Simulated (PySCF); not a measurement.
# C4H7NO: a changed input and its effect

System: C4H7NO (n-methylacrylamide), SMILES C=CC(=O)NC.
Method of run 1: GIAO PBE0/pcSseg-1 NMR shielding, non-relativistic, gas phase (PySCF 2.14.0).

The geometry comes from this level: GFN2-xTB, NEB image 0 of 0 to 8. Text and figures count atoms from 1; the logs count them from 0 in places.

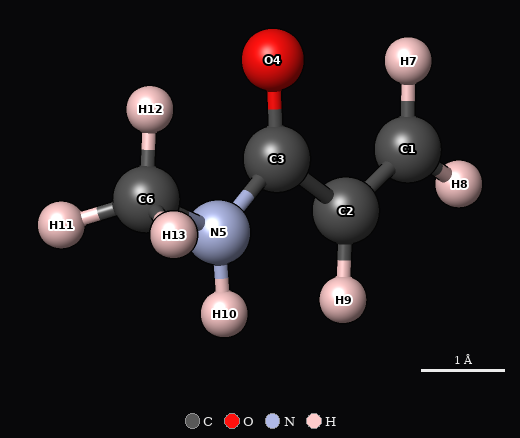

Fig. 1: The structure as given in the input (ball-and-stick view, seen at a tilt; atoms are numbered from 1 in the order of the input). Bond lengths as drawn: C–C 1.32 to 1.49 Å, C–H 1.08 to 1.09 Å, C–N 1.36 to 1.44 Å, C–O 1.22 Å and H–N 1.01 Å.

**Input file, run 1**
```
{"job": {"kind": "nmr", "xc": "PBE0", "basis": "pcSseg-1", "pop": false}, "charge": 0, "multiplicity": 1}
C      2.386900     0.319200     1.018600
C      1.484700     0.240600     0.052800
C      0.055300    -0.016600     0.366200
O     -0.367400    -0.166400     1.496000
N     -0.745100    -0.069100    -0.728600
C     -2.162800    -0.310100    -0.642100
H      2.080300     0.194500     2.044400
H      3.430300     0.503800     0.828600
H      1.749700     0.360900    -0.989100
H     -0.348500     0.060500    -1.645100
H     -2.725700     0.527000    -1.060900
H     -2.407500    -0.418100     0.413700
H     -2.434500    -1.225700    -1.172200
```

The first line tells a small driver script what to run in PySCF; the rest is the geometry in Å.

Launched with:
```bash
OMP_NUM_THREADS=1 python <driver script> task.json out
```

Hardware: 1 CPU thread, shared host.

**Output (run 1)**
```
coarse grid: 10832 points
cycle   1  E = -286.0539114063  dE =  9.112e-01  |g| = 8.394e-01  |ddm| = 3.160e+00
cycle   2  E = -285.5069834016  dE =  5.469e-01  |g| = 1.841e+00  |ddm| = 2.758e+00
cycle   3  E = -286.1903607601  dE = -6.834e-01  |g| = 1.831e-01  |ddm| = 2.182e+00
cycle   4  E = -286.1969840962  dE = -6.623e-03  |g| = 7.976e-02  |ddm| = 1.875e-01
cycle   5  E = -286.1982273476  dE = -1.243e-03  |g| = 2.241e-02  |ddm| = 5.680e-02
cycle   6  E = -286.1983342217  dE = -1.069e-04  |g| = 5.457e-03  |ddm| = 1.843e-02
cycle   7  E = -286.1983404717  dE = -6.250e-06  |g| = 1.193e-03  |ddm| = 4.312e-03
final grid: 104640 points
cycle   8  E = -286.2428318968  dE = -1.199e-05  |g| = 1.245e-02  |ddm| = 2.583e-02
cycle   9  E = -286.2427525476  dE =  7.935e-05  |g| = 2.392e-02  |ddm| = 2.753e-02
cycle  10  E = -286.2428620047  dE = -1.095e-04  |g| = 2.437e-03  |ddm| = 1.981e-02
cycle  11  E = -286.2428633046  dE = -1.300e-06  |g| = 3.087e-04  |ddm| = 1.860e-03
cycle  12  E = -286.2428633224  dE = -1.783e-08  |g| = 1.632e-04  |ddm| = 3.812e-04
cycle  13  E = -286.2428633292  dE = -6.761e-09  |g| = 2.854e-05  |ddm| = 1.461e-04
cycle  14  E = -286.2428633293  dE = -1.651e-10  |g| = 1.024e-05  |ddm| = 3.091e-05
converged SCF energy = -286.2428633293

GIAO shielding tensors (ppm)
atom      isotropic    diamagn.    paramagn.     s11        s22        s33       span
  0 C       49.803     252.353    -202.549    -73.077     46.091    176.396    249.473
  1 C       49.923     258.434    -208.510    -63.182     72.666    140.286    203.468
  2 C       21.796     247.035    -225.238    -67.425     37.731     95.083    162.509
  3 O      -27.675     402.659    -430.333   -317.643   -162.778    397.397    715.040
  4 N      144.036     329.264    -185.229     57.856    158.924    215.327    157.470
  5 C      160.506     243.981     -83.475    132.425    162.474    186.619     54.193
  6 H       24.789      30.621      -5.832     21.681     23.811     28.875      7.194
  7 H       25.706      28.227      -2.522     22.959     25.507     28.650      5.691
  8 H       25.853      32.900      -7.048     23.298     24.324     29.936      6.638
  9 H       27.266      35.919      -8.653     20.569     29.570     31.658     11.089
 10 H       29.168      28.095       1.073     23.817     27.387     36.299     12.482
 11 H       27.122      29.094      -1.972     22.636     27.727     31.001      8.365
 12 H       29.164      28.102       1.063     23.799     27.377     36.317     12.518
```

For run 2 the input was changed thus:
```diff
-C      2.386900     0.319200     1.018600
-C      1.484700     0.240600     0.052800
-C      0.055300    -0.016600     0.366200
-O     -0.367400    -0.166400     1.496000
-N     -0.745100    -0.069100    -0.728600
-C     -2.162800    -0.310100    -0.642100
-H      2.080300     0.194500     2.044400
-H      3.430300     0.503800     0.828600
-H      1.749700     0.360900    -0.989100
-H     -0.348500     0.060500    -1.645100
-H     -2.725700     0.527000    -1.060900
-H     -2.407500    -0.418100     0.413700
-H     -2.434500    -1.225700    -1.172200
+C      2.321300     0.414900     1.042600
+C      1.452900     0.243900     0.056800
+C      0.138000    -0.402200     0.292300
+O     -0.230300    -0.810200     1.374400
+N     -0.702300    -0.317800    -0.784200
+C     -2.122500    -0.145200    -0.620600
+H      2.152500    -0.055100     1.997500
+H      3.201700     1.026100     0.939500
+H      1.578800     0.724700    -0.903400
+H     -0.346600    -0.449100    -1.715000
+H     -2.467600     0.604700    -1.335800
+H     -2.281300     0.228400     0.390100
+H     -2.699000    -1.062600    -0.751800
```

How does run 2 compare with run 1?

With the same method and basis, run 2 lies 8.2 kcal/mol higher. The HOMO goes from −7.34 to −7.16 eV. The LUMO goes from −0.91 to −1.07 eV. The dipole moment goes from 3.60 to 3.45 D. Of all shieldings, the largest change is that of O4, by −68.0 ppm. The number of SCF iterations is the same.

**Output (run 2)**
```
coarse grid: 10832 points
cycle   1  E = -286.0451089972  dE =  9.063e-01  |g| = 8.286e-01  |ddm| = 3.153e+00
cycle   2  E = -285.5429050446  dE =  5.022e-01  |g| = 1.781e+00  |ddm| = 2.634e+00
cycle   3  E = -286.1772557652  dE = -6.344e-01  |g| = 1.877e-01  |ddm| = 2.072e+00
cycle   4  E = -286.1842955941  dE = -7.040e-03  |g| = 7.834e-02  |ddm| = 1.919e-01
cycle   5  E = -286.1854690275  dE = -1.173e-03  |g| = 2.321e-02  |ddm| = 6.040e-02
cycle   6  E = -286.1855869714  dE = -1.179e-04  |g| = 5.312e-03  |ddm| = 1.968e-02
cycle   7  E = -286.1855927755  dE = -5.804e-06  |g| = 1.553e-03  |ddm| = 4.649e-03
final grid: 104640 points
cycle   8  E = -286.2297856446  dE = -9.596e-06  |g| = 1.324e-02  |ddm| = 2.521e-02
cycle   9  E = -286.2296934164  dE =  9.223e-05  |g| = 2.568e-02  |ddm| = 2.934e-02
cycle  10  E = -286.2298198263  dE = -1.264e-04  |g| = 2.515e-03  |ddm| = 2.105e-02
cycle  11  E = -286.2298211993  dE = -1.373e-06  |g| = 3.624e-04  |ddm| = 1.962e-03
cycle  12  E = -286.2298212267  dE = -2.742e-08  |g| = 1.668e-04  |ddm| = 4.269e-04
cycle  13  E = -286.2298212338  dE = -7.059e-09  |g| = 2.988e-05  |ddm| = 1.491e-04
cycle  14  E = -286.2298212340  dE = -1.837e-10  |g| = 1.025e-05  |ddm| = 3.409e-05
converged SCF energy = -286.2298212340

GIAO shielding tensors (ppm)
atom      isotropic    diamagn.    paramagn.     s11        s22        s33       span
  0 C       50.102     252.760    -202.658    -71.512     45.974    175.844    247.356
  1 C       48.029     258.449    -210.420    -65.994     70.318    139.764    205.759
  2 C       15.189     246.928    -231.740    -75.850     30.175     91.241    167.091
  3 O      -95.656     402.812    -498.468   -424.657   -234.509    372.198    796.855
  4 N      150.719     329.869    -179.150     63.529    166.341    222.286    158.757
  5 C      155.366     243.806     -88.440    131.110    150.123    184.867     53.758
  6 H       24.890      30.572      -5.682     21.768     24.188     28.713      6.945
  7 H       25.725      28.431      -2.707     22.996     25.522     28.655      5.659
  8 H       25.568      33.088      -7.520     22.702     23.980     30.022      7.320
  9 H       27.781      35.422      -7.641     21.840     28.910     32.594     10.754
 10 H       28.980      28.575       0.405     23.686     27.744     35.511     11.825
 11 H       28.222      29.492      -1.270     24.779     27.356     32.532      7.753
 12 H       28.764      27.908       0.856     23.988     26.564     35.741     11.753
```

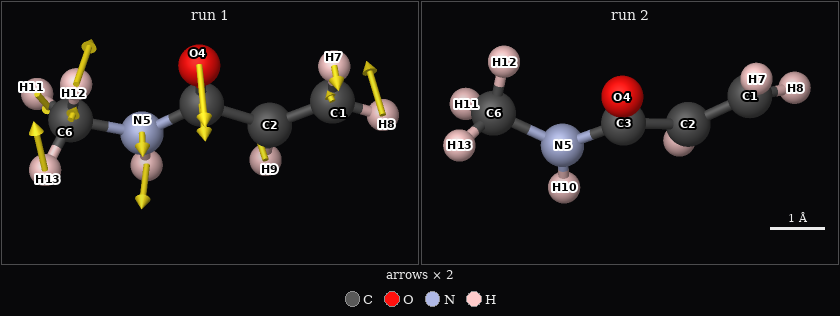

Fig. 2: The two input geometries at one scale (ball-and-stick view, seen at a tilt). The yellow arrows on the first give the shifts of the atoms after the best rigid fit, magnified 2 times. O4 moves most after the best rigid fit: 0.67 Å. Largest moves by element: O 0.67 Å, H 0.66 Å, C 0.40 Å, N 0.26 Å. Among the contacts that change: C3–N5 1.357 → 1.368 Å.

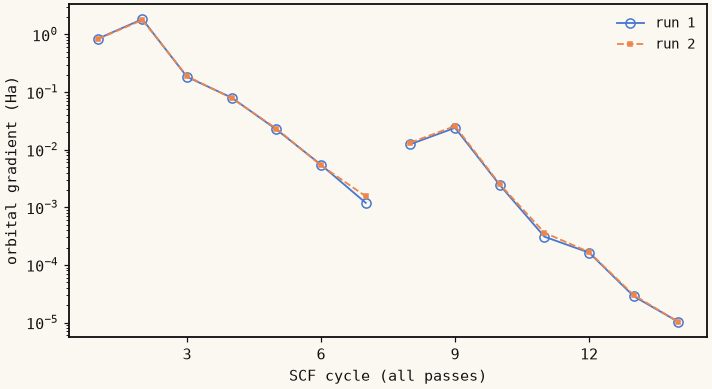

Fig. 3: Convergence of the two runs: orbital gradient against the SCF cycle. A break in a curve parts two SCF passes (coarse and final grid). Run 1 takes 14 cycles in all, and run 2 takes 14.

**The two runs side by side**

```csv
quantity,run 1,run 2
outcome,converged,converged
total energy (hartree),−286.242863,−286.229821
HOMO (eV),−7.34,−7.16
LUMO (eV),−0.91,−1.07
dipole moment (D),3.60,3.45
shielding of C2 (ppm),49.9,48.0
shielding of C3 (ppm),21.8,15.2
shielding of O4 (ppm),−27.7,−95.7
shielding of N5 (ppm),144.0,150.7
shielding of C6 (ppm),160.5,155.4
shielding of H10 (ppm),27.3,27.8
shielding of H12 (ppm),27.1,28.2
SCF iterations,14,14
basis functions,137,137
wall time (shared host),32 s,28 s
```
